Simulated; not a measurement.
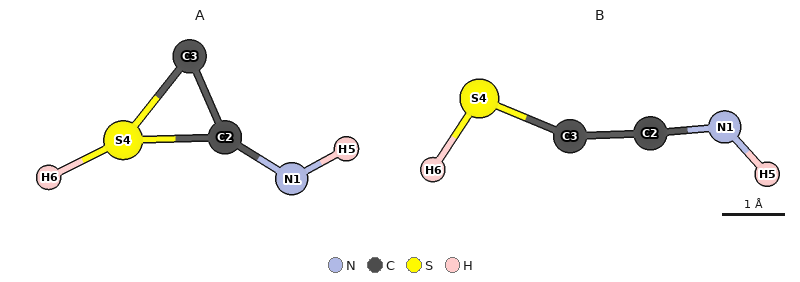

Two geometries of C$_{2}$H$_{2}$NS (charge +1), drawn at one scale. One is the start of a relaxation, the other its converged end. Style: ball-and-stick. Shown face on.

Theory: RKS PBE-D4/def2-SVP. Set-up: force threshold 0.03 eV/Å; at most 250 steps.

### Which of the two is the end point?

Structure B is the relaxed one. The largest move after the best rigid fit is that of C3, 1.34 Å. Largest moves by element: C 1.34 Å, N 1.00 Å, S 0.99 Å, H 0.53 Å. Among the contacts that change: C2–S4 1.660 → 2.845 Å, C3–S4 1.744 → 1.601 Å, C2–C3 1.442 → 1.311 Å, N1–C2 1.281 → 1.217 Å. Bonds break: C2–S4 (1.66 → 2.84 Å). Bond angles that change, for instance: C2–C3–S4 61.9° → 155.3°, C3–S4–H6 154.6° → 100.5°, N1–C2–C3 145.4° → 177.1°. Over 21 accepted moves (22 points after the start) the energy falls by 430.1 kJ/mol. The largest force component goes from 6 to 0.022 eV/Å. The line search rejected the trial step at point 12 of the run, counted from 0. The run took 23 s on 2 threads of Arm Neoverse V1 (shared host).
